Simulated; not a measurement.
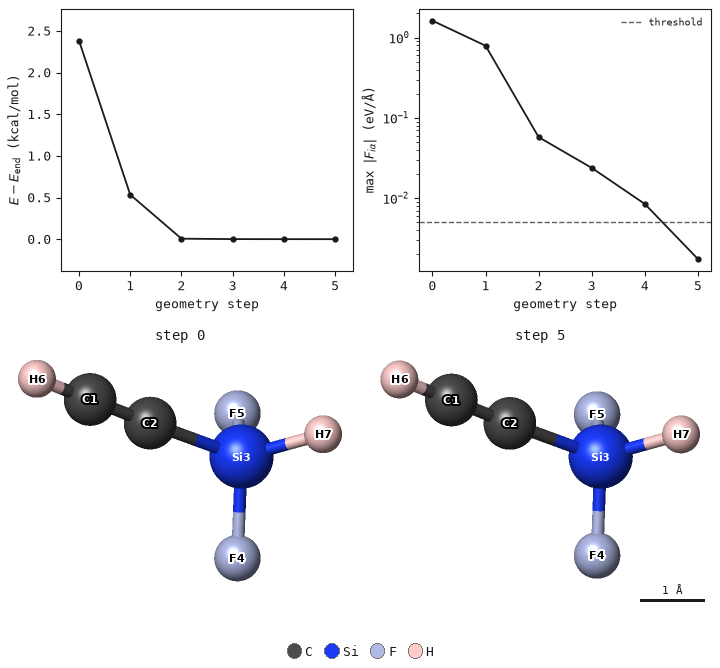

First and last geometry of a relaxation of C2H2F2Si, with the history of the run. Style: ball-and-stick. Shown from a free direction.

The start comes from PBE-D4/def2-SVP.

Computed with RKS PBE0-D4/def2-TZVP.

Input file:
```yaml
crystal:
  periodic: [false, false, false]
  atoms:
    - {symbol: C, position_ang: [0.019433, 0.931251, 1.756455]}
    - {symbol: C, position_ang: [0.007452, 0.353569, 0.673049]}
    - {symbol: Si, position_ang: [0.052351, -0.507823, -0.930978]}
    - {symbol: F, position_ang: [-0.846066, -1.858413, -0.832696]}
    - {symbol: F, position_ang: [-0.624819, 0.442346, -2.062140]}
    - {symbol: H, position_ang: [0.024004, 1.441287, 2.712039]}
    - {symbol: H, position_ang: [1.428944, -0.870216, -1.361427]}
basis:
  gaussian: {orbitals: def2-TZVP}
hamiltonian: {xc: pbe0, dispersion: d4}
relax: {f_tol: 0.005, max_steps: 150}
```

Read the history and describe the run.

Answer. It converged. The largest move after the best rigid fit is that of H6, 0.044 Å. By element the largest moves are H 0.044 Å, F 0.043 Å, C 0.027 Å, Si 0.013 Å. Near-neighbour distances that change, for instance: Si3–F4 1.625 → 1.582 Å, C1–C2 1.228 → 1.205 Å, Si3–H7 1.487 → 1.469 Å, C1–H6 1.083 → 1.067 Å. Over 5 geometry steps the energy falls by 2.38 kcal/mol. Largest force component: 1.6 eV/Å at the start, 0.0017 eV/Å at the end. The run took of the order of 40 core-seconds on a shared host.

| step | E − E(0), kcal/mol | largest force component, eV/Å |
| --- | --- | --- |
| 0 | 0.00 | 1.6240 |
| 1 | -1.85 | 0.7917 |
| 2 | -2.38 | 0.0575 |
| 3 | -2.38 | 0.0238 |
| 4 | -2.38 | 0.0084 |
| 5 | -2.38 | 0.0017 |
